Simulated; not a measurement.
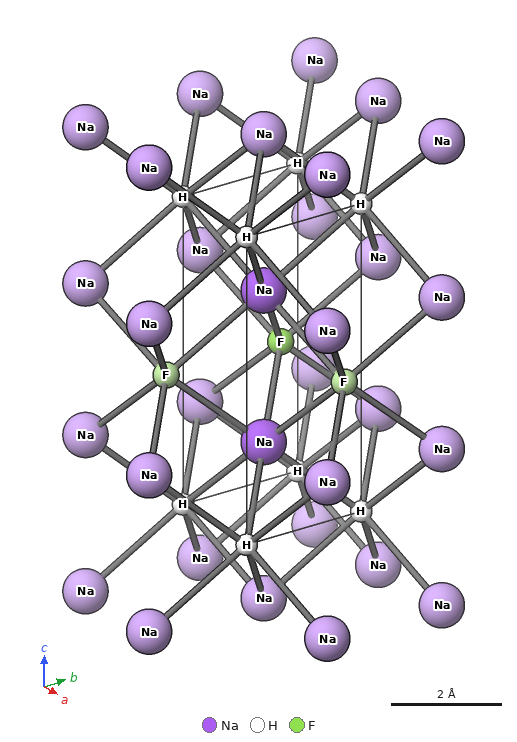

Ball-and-stick drawing of the structure, looking slightly off an axis. The conventional unit cell is outlined; an atom on or near a face, edge or corner is repeated at each equivalent position. Periodic images bonded to atoms of the box are shown as well, in fainter colours.

Na2HF, space group P-6m2 (No. 187), a = 3.293 Å, b = 3.293 Å, c = 5.781 Å, α = 90.00°, β = 90.00°, γ = 120.00°. The cell started as a structure type filled with these elements by a generator (whether the compound takes this form wasn't checked). Earlier steps of the study may have refined or changed the cell and positions. The program was used for an electronic-structure calculation on it.

This one geometry was computed with an electronic-structure code (DFT, plane waves, PAW) at three levels of theory: PBE, HSE06 and LDA.

Which level gives the highest pressure at this volume, and what does that say about its equilibrium volume?

Answer. Highest: PBE (0.0 GPa), which points to the largest equilibrium volume. Lowest, with the smallest volume: LDA (-3.8 GPa). Levels within 0.5 GPa of each other can't be told apart.

How does the band gap change with the level of theory?

Answer. LDA: a gap of 2.72 eV, indirect; PBE: a gap of 3.20 eV, indirect; HSE06: a gap of 4.40 eV, indirect.

Collect the results in a table.

Answer.
| level | cutoff (eV) | k-mesh of the run's cell | gap (eV) | pressure (GPa) |
| --- | --- | --- | --- | --- |
| PBE | 420 | 9×9×4 | 3.20 | 0.0 |
| HSE06 | 420 | 6×6×4 | 4.40 | -1.1 |
| LDA | 420 | 9×9×4 | 2.72 | -3.8 |

Gaps are taken on the k-mesh, the band path or extra points of each run.

Wall time of the runs with 4 atoms in the input: PBE single point, 28 s; LDA single point, 29 s; HSE06 single point, 4.7 min. They ran on one thread of Arm Neoverse V2. Launch command: `dft run input.yaml --threads 1 --pin off --max-ram 2048MiB --backend cpu --events-out ev --progress --plain --runs-dir out`. This isn't a like-for-like benchmark. The hosts were shared, so the times are rough. The program was a development build.
